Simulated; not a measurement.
## Electronic structure of CLiSSn (charge +1) in real space

Input file:

```
crystal:
  periodic: [false, false, false]
  atoms:
    - {symbol: C, position_ang: [-1.357914, 0.664856, 0.818990]}
    - {symbol: Li, position_ang: [-2.142794, 0.915657, 2.806002]}
    - {symbol: S, position_ang: [-2.714197, -0.150566, 0.801607]}
    - {symbol: Sn, position_ang: [0.458404, 1.678724, 0.626178]}
basis:
  gaussian: {orbitals: def2-TZVPD}
total_charge: 1
hamiltonian: {xc: {name: PBE0}}
output: {forces: true, orbitals: {seedname: orbitals}}
```

Launched as:

```sh
dft run input.yaml --threads 2 --pin off --max-ram 4350MiB --events-out events.jsonl --progress --plain --runs-dir runs
```

Geometry: B3LYP-D4/def2-TZVP; core potentials replace the inner electrons of Sn.

All numbers below come from an electronic-structure code, isolated molecule in a Gaussian basis; Kohn-Sham density functional theory, functional PBE0.

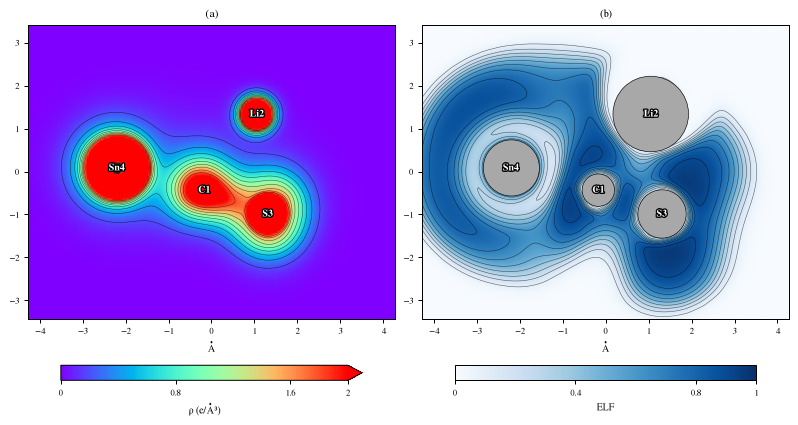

Figure 1. (a) electron density; (b) ELF on the molecular plane. Grey discs cover the atomic cores in the ELF map.

> What do the fields say about this system?

- The plane passes through C, Li, S and Sn nuclei.
- C–S (1.58 Å): ρ at the midpoint is about 1.8 e/Å³; the ELF peaks at about 0.90 between the atoms (localised, covalent bonding).
- C–Sn (2.09 Å): ρ is about 0.71 e/Å³ halfway; the ELF peaks at about 0.90 in the valence shell of C, 0.7 Å from its nucleus, and drops to about 0.15 between the two atoms.
- C–Li (2.15 Å): ρ at the midpoint is about 0.3 e/Å³; the ELF peaks at about 0.80 in the valence shell of C, 0.7 Å from its nucleus, and is about 0.55 at the midpoint.
- Li–S (2.34 Å): ρ is about 0.37 e/Å³ halfway; the ELF peaks at about 0.80 in the valence shell of S, 0.9 Å from its nucleus, and falls to about 0.05 next to Li (a closed-shell, largely ionic contact).

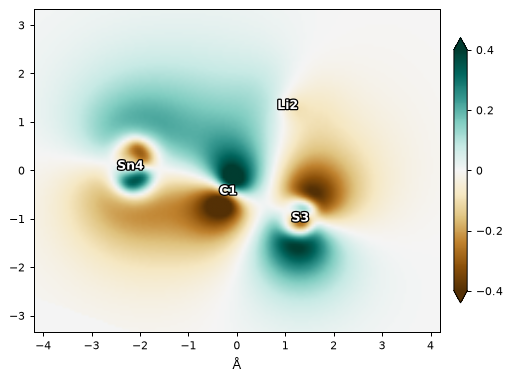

Figure 2. One frontier orbital on the molecular plane (values in Å⁻³ᐟ²; the overall sign is arbitrary).

> Which orbital is it: HOMO or LUMO?

The HOMO, at −10.01 eV. It lies mainly on Sn4 (about 40 %), S3 (about 30 %), C1 (about 25 %) and Li2 (about 10 %); it is symmetric in the molecular plane (an in-plane orbital: σ, lone-pair or in-plane π type).

Cost: the run behind this (4 atoms in its input) took 4.8 s (wall time) on 2 threads of Arm Neoverse V2. The host was shared, so the time is rough. The program was a development build.
